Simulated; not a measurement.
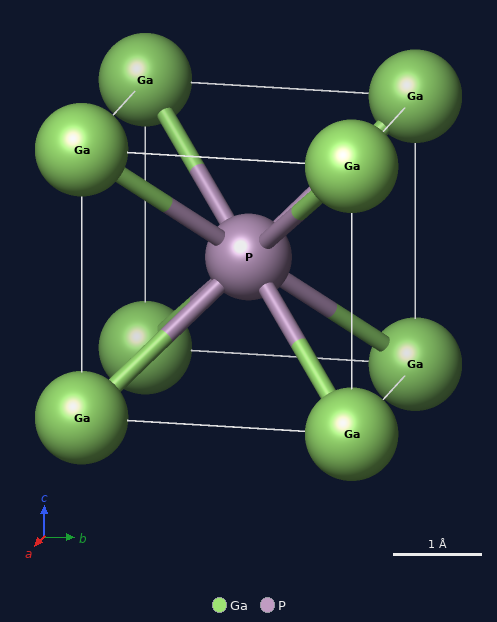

*The structure as given in the input (ball-and-stick view of the cell of the calculation, seen slightly off an axis).*

Near neighbours in the crystal (not all of them lie inside the picture): Ga has 8 P at 2.76 Å; P has 8 Ga at 2.76 Å.

**GaP: single-point calculation**

System: GaP (Pm-3m, 2 atoms in the cell).
Method: DFT, PBEsol, dispersion d2, plane waves, PAW.

The structure was built on a prototype by a generator. The geometry comes from this level: r2SCAN.

Input file:
```yaml
crystal:
  lattice:
    - [3.186435077, 0.0, 0.0]
    - [0.0, 3.186435077, 0.0]
    - [0.0, 0.0, 3.186435077]
  atoms:
    - { symbol: Ga, position: [0.0, 0.0, 0.0] }
    - { symbol: P, position: [0.5, 0.5, 0.5] }
kpoints:
  mp_grid: { grid: [6, 6, 6] }
hamiltonian:
  xc: pbesol
  dispersion: d2
scf:
  occupations: { method: fermi_dirac, width: 0.02 }
  n_extra_bands: 4
output:
  forces: true
  stress: true
  eigenvalues: true
```

Hardware: 4 CPU threads, shared host.

Command:
```bash
dft run input.yaml --threads 4 --pin off --max-ram 3686MiB --backend cpu --events-out ev --progress --plain --runs-dir out
```

Log:
```
Error: YAML parse error: error: line 13 column 15: hamiltonian.dispersion: `d2` is not `none`, `rvv10`, `d3bj`, `d3bjatm`, `d4` or a map `{method: …, s8: …, a1: …, a2_bohr: …}` (numbers without units, a2 in bohr) or `{method: …, functional: …}`
  --> <input>:13:15
   |
11 | hamiltonian:
12 |   xc: pbesol
13 |   dispersion: d2
   |               ^ hamiltonian.dispersion: `d2` is not `none`, `rvv10`, `d3bj`, `d3bjatm`, `d4` or a map `{method: …, s8: …, a1: …, a2_bohr: …}` (numbers without units, a2 in bohr) or `{method: …, functional: …}`
14 | scf:
15 |   occupations: { method: fermi_dirac, width: 0.02 }
   |
```

Outcome:

| quantity | value |
| --- | --- |
| outcome | refused by the program |
| space group (tolerance 0.01 Å) | Pm-3m (221) |

Some settings of this run were drawn to be unusual or wrong. The program refused the input: “YAML parse error: error: line 13 column 15: hamiltonian.dispersion: `d2` is not `none`, `rvv10`, `d3bj`, `d3bjatm`, `d4` or a map `{method: …, s8: …, a1: …, a2_bohr: …}` (numbers without units, a2 in bohr) or `{method: …, functional: …}` --> <input>:13:15 | 11 | hamiltonian: 12 | xc: pbesol 13 | dispersion: d2 | ^ …”

Timing: the run behind this (2 atoms in its input) lasted 0.01 s of wall time on 4 threads (processor not recorded). The program was a development build.
